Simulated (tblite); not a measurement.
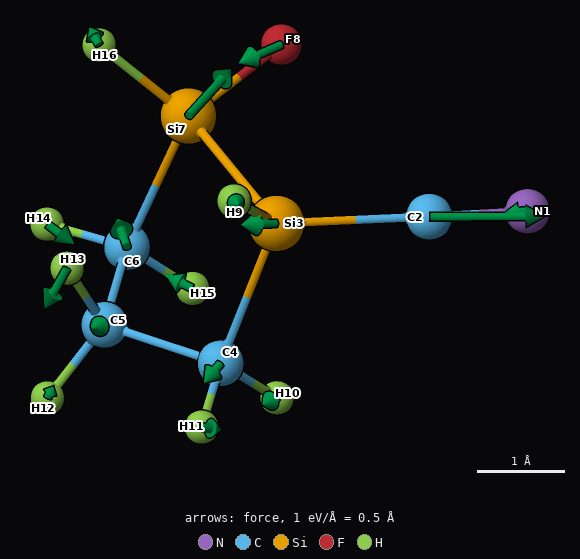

Starting geometry of C4H8FNSi2 with the computed forces as green arrows. The picture is a ball-and-stick view, seen at a tilt.

Method: tblite, GFN2-xTB geometry optimisation, gas phase. 

What follows when this structure is relaxed?

It isn't relaxed: the largest force vector, on C2, is 2.73 eV/Å. The final displacements follow the starting forces only in part (cosine between the two patterns 0.30). Over 62 geometry steps the energy falls by 0.728 eV. H13 moves most after the best rigid fit: 0.58 Å. Largest moves by element: H 0.58 Å, N 0.30 Å, F 0.20 Å, C 0.19 Å, Si 0.11 Å. Among the contacts that change: C2–Si3 1.785 → 1.869 Å, Si3–Si7 2.239 → 2.310 Å, Si7–F8 1.673 → 1.618 Å, Si3–C4 1.884 → 1.919 Å. Bond angles that change, for instance: F8–Si7–H16 114.2° → 102.2°, Si3–Si7–H16 111.8° → 122.4°, C2–Si3–H9 115.0° → 104.4°. Among other motions, torsion angles change about C5–C6 by about 20°, C4–C5 by about 20°. The run took 0.5 s on 1 thread of Arm Neoverse V1 (shared host).
